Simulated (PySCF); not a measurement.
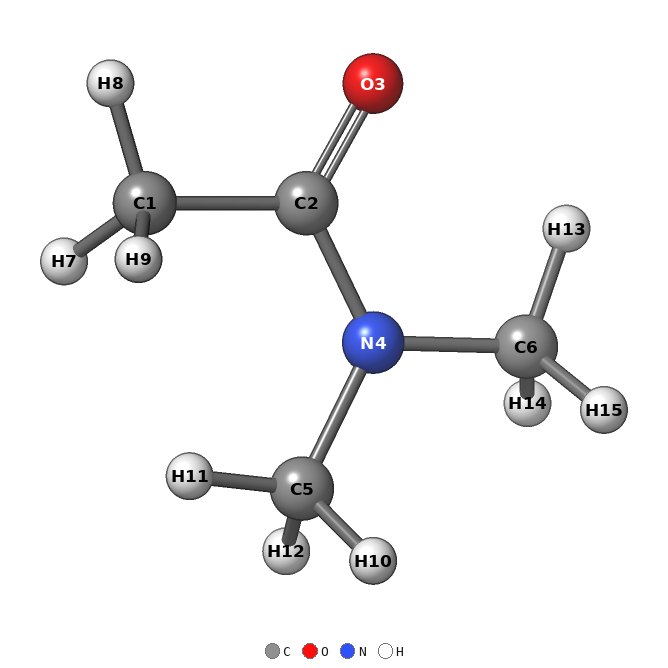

The computed structure is the end point of a PBE0-D3(BJ)/def2-SVP optimisation. No frequency run is at hand to confirm it as a minimum. Level of theory: B3LYP/pcJ-1 indirect spin-spin coupling, non-relativistic, gas phase (PySCF 2.14.0). Isotopes: 13C, 1H, 15N, 17O.

Give the spin–spin coupling constants of these pairs, with the number of bonds between them: C2/N4, N4/C6, N4/C5, C1/N4, O3/N4, N4/H11, N4/H13, N4/H8.

```json
{"pair": "C2, N4", "bonds apart": "1", "J (Hz)": "−15.7"}
{"pair": "N4, C6", "bonds apart": "1", "J (Hz)": "−14.0"}
{"pair": "N4, C5", "bonds apart": "1", "J (Hz)": "−13.4"}
{"pair": "C1, N4", "bonds apart": "2", "J (Hz)": "−9.6"}
{"pair": "O3, N4", "bonds apart": "2", "J (Hz)": "−0.5"}
{"pair": "N4, H11", "bonds apart": "2", "J (Hz)": "0.6"}
{"pair": "N4, H13", "bonds apart": "2", "J (Hz)": "1.1"}
{"pair": "N4, H8", "bonds apart": "3", "J (Hz)": "−2.4"}
```

The B3LYP/pcJ-1 indirect spin-spin coupling run behind this (15 atoms in its input) needed 28 s of wall time on one thread (processor not recorded).
